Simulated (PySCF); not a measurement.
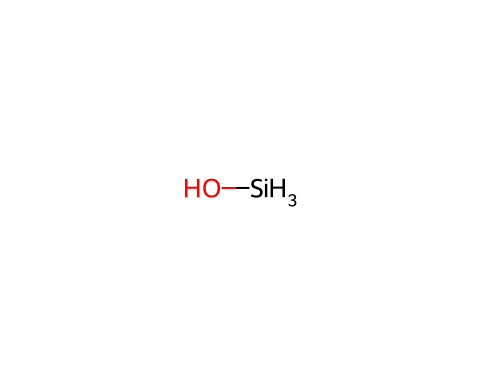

The geometry was computed by an optimisation with PBE0-D3(BJ)/def2-SVP. No frequency run is at hand to confirm it as a minimum. Method: OPBE/pcSseg-2, gas phase (PySCF 2.14.0).

What does the calculation give?

The species is H4OSi (`O[SiH3]`).
- dipole moment: 1.31 D
- HOMO energy (Kohn–Sham orbital): −7.21 eV
- LUMO energy (Kohn–Sham orbital): −0.84 eV
- HOMO–LUMO gap: 6.38 eV

Time and hardware: the OPBE/pcSseg-2 NMR shielding run behind this (6 atoms in its input) took 7 s of wall time on one thread of Arm Neoverse V1, with a peak memory of 0.52 GiB. The host was shared with other jobs.
